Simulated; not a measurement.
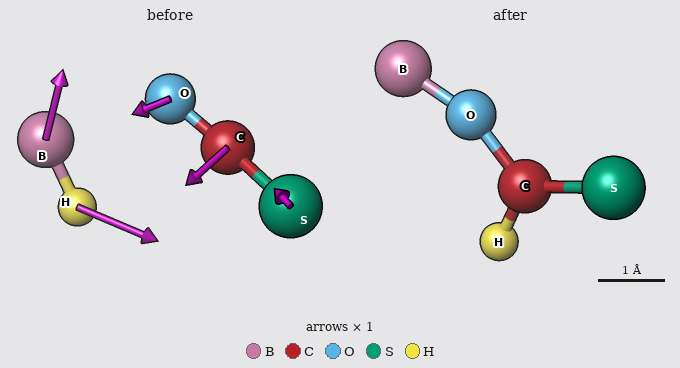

The structure of CHBOS before (left) and after (right) a relaxation, at one scale. The purple arrows give the displacements, at their true length.

The picture is a ball-and-stick view, seen at a tilt.



All numbers below come from RKS PBE-D4/def2-SVP. Settings: force threshold 0.03 eV/Å; at most 250 steps.

> What changed between the two?

The H atom moves most after the best rigid fit: 1.43 Å. Largest moves by element: H 1.43 Å, B 1.18 Å, C 0.93 Å, O 0.69 Å, S 0.47 Å. Near-neighbour distances that change, for instance: B–H 1.150 → 3.024 Å, C–H 2.811 → 1.108 Å, B–O 2.237 → 1.313 Å, C–O 1.163 → 1.370 Å. New bonds form, among them: B–O (2.24 → 1.31 Å), C–H (2.81 → 1.11 Å). Bonds break, among them: B–H (1.15 → 3.02 Å). Among the angles between lasting bonds that change: O–C–S 155.7° → 123.9°. The energy falls by 56.2 kcal/mol in 27 accepted moves (28 points after the start). Largest force component: 2.6 eV/Å at the start, 0.0018 eV/Å at the end. The line search rejected the trial step at point 2 of the run, counted from 0. The run took 25 s on 2 threads of Arm Neoverse V2, on a shared host.

Limits of the set-up: the start holds two separate molecules, 2.2 Å apart at their closest, whose relative position is a soft coordinate.
